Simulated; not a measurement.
## Electronic structure of CHBFO (SMILES O=B[CH]F) (doublet) in real space

The calculation's input:

```
crystal:
  periodic: [false, false, false]
  atoms:
    - {symbol: C, position_ang: [0.562720, 0.830467, -1.063084]}
    - {symbol: B, position_ang: [1.711957, 0.827162, -0.084567]}
    - {symbol: F, position_ang: [0.624875, 0.071561, -2.153854]}
    - {symbol: O, position_ang: [2.614488, 0.851797, 0.724947]}
    - {symbol: H, position_ang: [-0.359919, 1.413662, -0.973580]}
basis:
  gaussian: {orbitals: def2-TZVPD}
magnetization: {spin_polarized: true, initial_magnetization: 1}
hamiltonian: {xc: {name: PBE0}}
output: {forces: true, orbitals: {seedname: orbitals}}
```

Run with:

```sh
dft run input.yaml --threads 1 --pin off --max-ram 2610MiB --events-out events.jsonl --progress --plain --runs-dir runs
```

Geometry: r2SCAN-D4/def2-SVP.

These are results of an electronic-structure code, isolated molecule in a Gaussian basis; Kohn-Sham density functional theory, functional PBE0, not measurements.

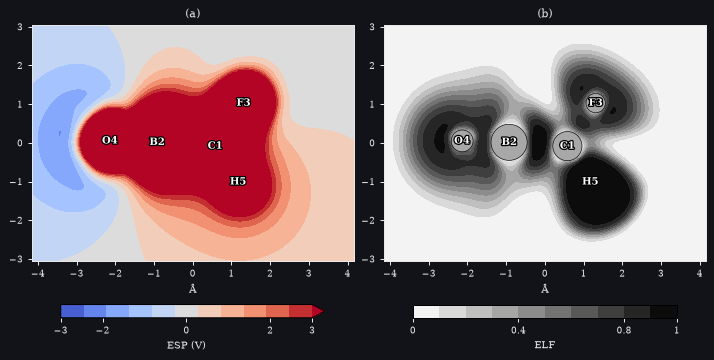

Figure 1. (a) electrostatic potential; (b) ELF on the molecular plane. Grey discs cover the atomic cores in the ELF map.

**Describe what can be read from this map.**

- The plane passes through C, B, F, O and H nuclei.
- B–O (1.21 Å): the ELF peaks at about 0.85 between the atoms (a short, strongly polar bond).
- C–F (1.33 Å): the ELF peaks at about 0.85 between the atoms: a polar covalent bond.
- C–B (1.51 Å): the ELF peaks at about 0.95 between the atoms, as expected for a covalent bond.
- C–H (1.10 Å): the ELF climbs to about 1 towards the hydrogen, as it does in any bond to H: an ordinary covalent bond to hydrogen.
- The ELF also peaks beside O4 and F3, away from the bonds: non-bonding electrons, paired or unpaired.
- In this plane, outside the dense part of the molecule, the potential is most negative (−1.9 V) near O4.

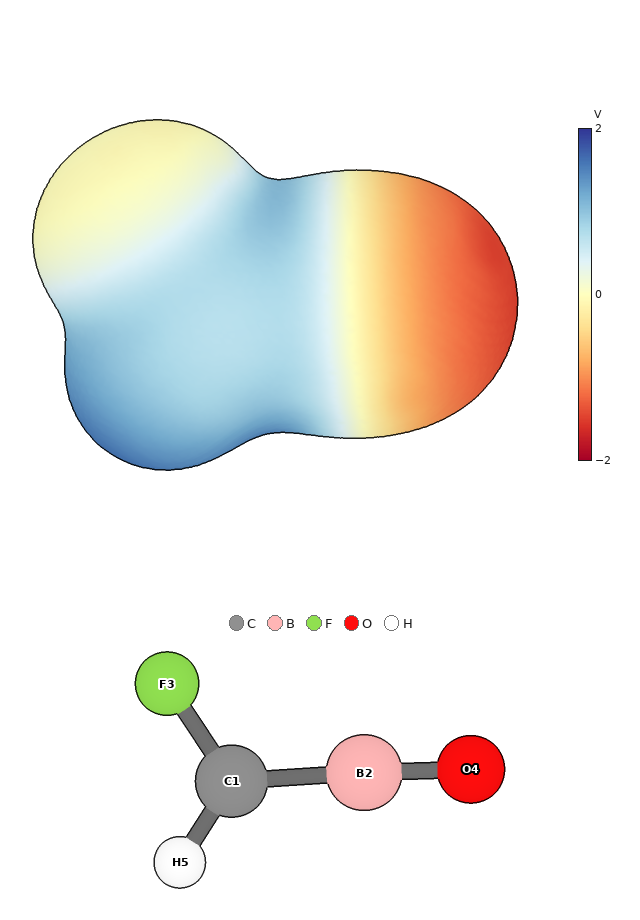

Figure 2. The electrostatic potential painted on the density surface at 0.001 e/bohr³, seen across its widest extent; the colour scale runs from red (negative) to blue (positive). The bare structure is drawn below in the same view.

**Describe the electrostatic potential map.**

The most negative region (about −1.5 V) lies over O4, the most positive (about +1.6 V) over B2 and H5. O4 is a likely acceptor of a hydrogen bond.

**How polar is the molecule by this calculation?**

Its dipole moment is 3.07 D.

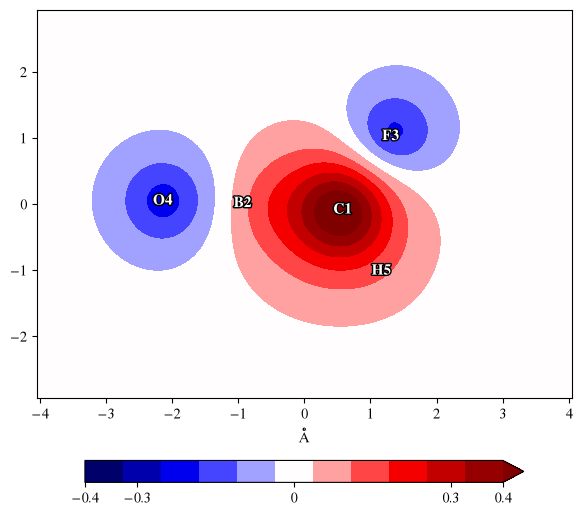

Figure 3. The HOMO (α) on a plane 0.8 Å above the molecular plane (values in Å⁻³ᐟ²; the overall sign is arbitrary).

**Describe this orbital and give its energy.**

Its weight (Hirshfeld) is mainly on C1 (about 55 %), F3 (about 15 %), O4 (about 15 %) and B2 (about 10 %); it changes sign across the molecular plane (π type); π-antibonding (a node) across C1–F3 and B2–O4. Its energy is −7.72 eV.

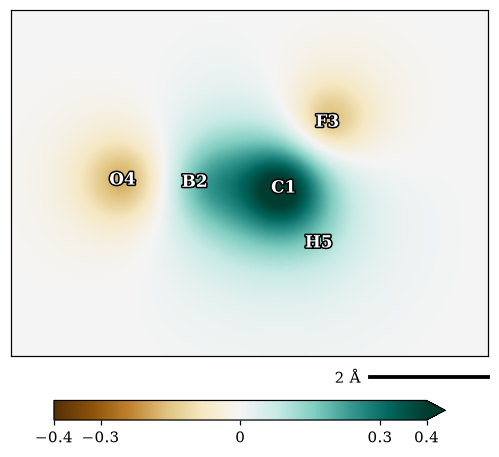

Figure 4. The LUMO (β) on a plane 0.8 Å above the molecular plane (values in Å⁻³ᐟ²; the overall sign is arbitrary).

**Describe this orbital and give its energy.**

By Hirshfeld shares it lies mainly on C1 (about 50 %), B2 (about 20 %), F3 (about 10 %) and O4 (about 10 %); it changes sign across the molecular plane (π type); π-bonding across C1–B2; π-antibonding (a node) across B2–O4. Its energy is −3.39 eV.

The run behind this (5 atoms in its input) took 16 s (wall time) on one thread of AMD EPYC (Zen 3). The host was shared with other jobs. The program was a development build.
